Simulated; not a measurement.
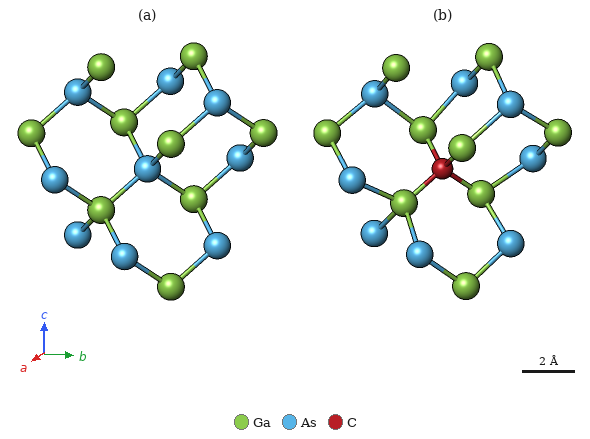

Left: perfect GaAs. Right: the same region with one point defect, after relaxing the atoms in a supercell of 128 sites. Style: ball-and-stick. Shown: the atoms within 5.4 Å of one point, in a slice 4.2 Å thick across the line of sight, slightly off an axis.

All numbers below come from an electronic-structure code, DFT, PBEsol, PAW, plane waves. (plane-wave cutoff 420 eV; k-point mesh 1 × 1 × 1; mesh shifted by (0.25, 0.25, 0.25); collinear spin) Fermi-Dirac smearing of 0.01 eV. A uniform background neutralises the charged cell. The axes drawn are those of the host's conventional cell.

Question: Which defect is it?

Answer: An arsenic atom is replaced by carbon.

The charge state of the cell is +1.

Question: How does the lattice respond?

Answer: In the host the As atom has 4 Ga at 2.45 Å; the C atom ends with 4 Ga at 2.04 Å. Of the host's atoms, a gallium atom moves furthest from its site, by 0.41 Å. The cell ends without a net magnetic moment.

Limits of the set-up: the cell is charged, on a uniform background, and energies carry no finite-size correction.

Run time: the PBEsol relaxation behind this (128 atoms in its input) took 27 s of wall time on one NVIDIA GB200 GPU, with 8 threads of Arm Neoverse V2. The machine was shared with other jobs. The program was a development build.
